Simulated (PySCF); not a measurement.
```xyz
17
charge 0, multiplicity 1
C     0.9410   -2.4440   -0.2349
Ge    0.4228   -0.5355    0.4742
Ge    2.0616    1.1683    0.6064
C    -1.4177   -0.1218   -0.1499
Si   -1.4673    0.7810   -1.8295
H     0.0106   -3.0835    0.0023
H     1.0276   -2.4330   -1.3481
H     1.9501   -2.8887    0.0610
H     0.2046   -0.9416    1.8528
H     2.4975    1.8566   -0.6969
H     3.2815    0.5270    1.1478
H     1.7130    2.2916    1.5974
H    -2.1858   -0.9164   -0.0601
H    -1.8067    0.5159    0.5694
H    -0.4928    1.9543   -1.8320
H    -2.8511    1.4826   -1.9573
H    -1.3228   -0.0793   -3.1629
```

Geometry: a frame of a GFN2-xTB molecular-dynamics simulation, not a minimum.

Describe the molecule in this file.

Formula C₂H₁₂Ge₂Si. Its SMILES string is `[CH3][Ge@@H]([GeH3])[CH2][SiH3]`. Among its groups: Si–H bond. Coordination, clear cases only: 2 C tetrahedral; 1 Ge tetrahedral; 1 Si tetrahedral.

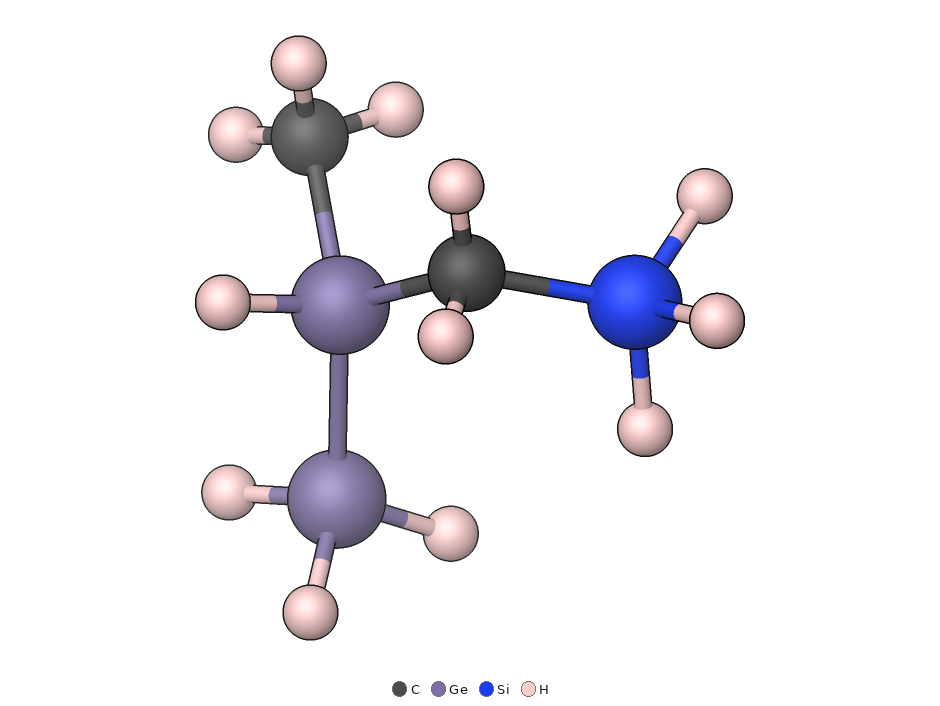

Cost: the PBE0/pcSseg-1 NMR shielding run behind this (17 atoms in its input) took 94 s (wall time) on one thread (processor not recorded).
